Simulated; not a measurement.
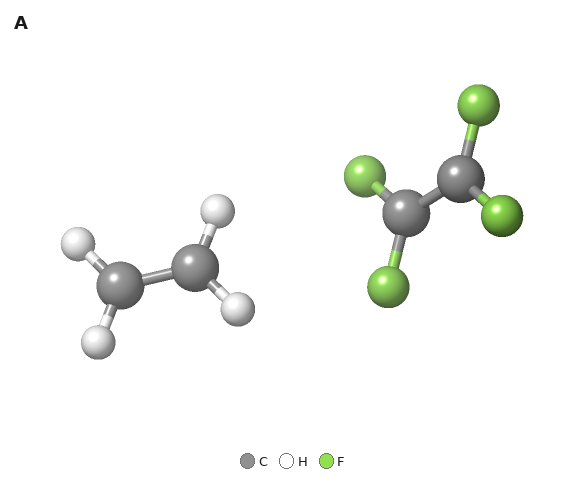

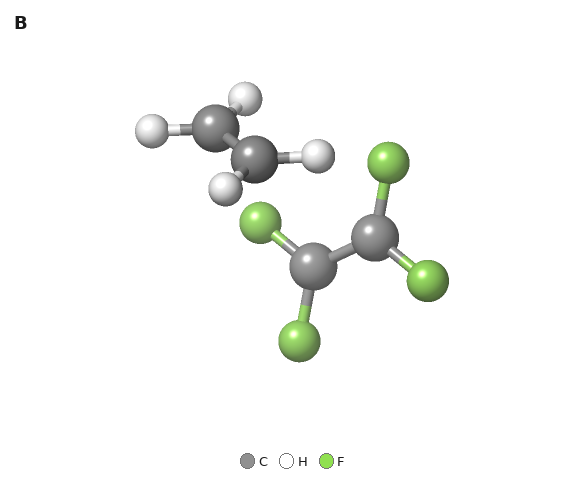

2 stationary structures of one formula. Geometries: PBE-D4/def2-SVP. Electronic energies: PBE-D4/def2-SVP, without zero-point energy. No frequency run is at hand to confirm each as a minimum.

**Which structure is the most stable?**

B is lowest; A lies 1.4 kcal/mol above it. A is `C=C.FC(F)=C(F)F`, B is `C=C.FC(F)=C(F)F`.

Cost: of two timed runs behind this (inputs of 12 atoms), the shorter needed 28 s of wall time and the longer 29 s, on 2 threads of AMD EPYC 7R13. The hosts were shared with other jobs. The program was a development build.
